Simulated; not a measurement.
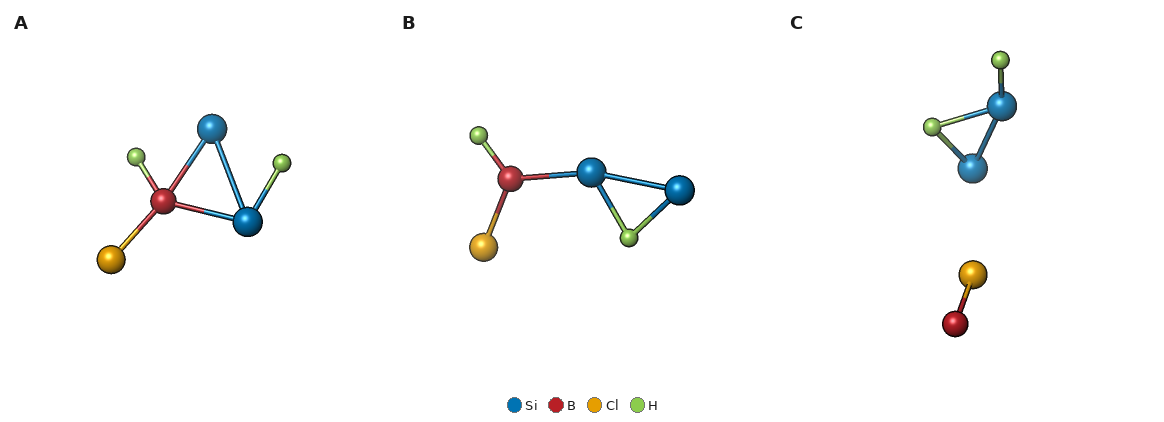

3 stationary structures of one formula. Geometries: PBE0-D4/def2-TZVP. Electronic energies: RHF-CCSD(T) (frozen core)/def2-TZVPP, without zero-point energy. No frequency run is at hand to confirm each as a minimum.

### Which is lowest in energy, and by how much?

A is lowest (Cs); B lies 6.3 kcal/mol above it (Cs), C lies 72.2 kcal/mol above it (C1).

Cost: 3 timed runs behind this (CCSD(T)/def2-TZVPP; inputs of 6 atoms) took 31 to 36 s of wall time each, on 2 threads of Arm Neoverse V1. The hosts were shared, and the program was a development build.
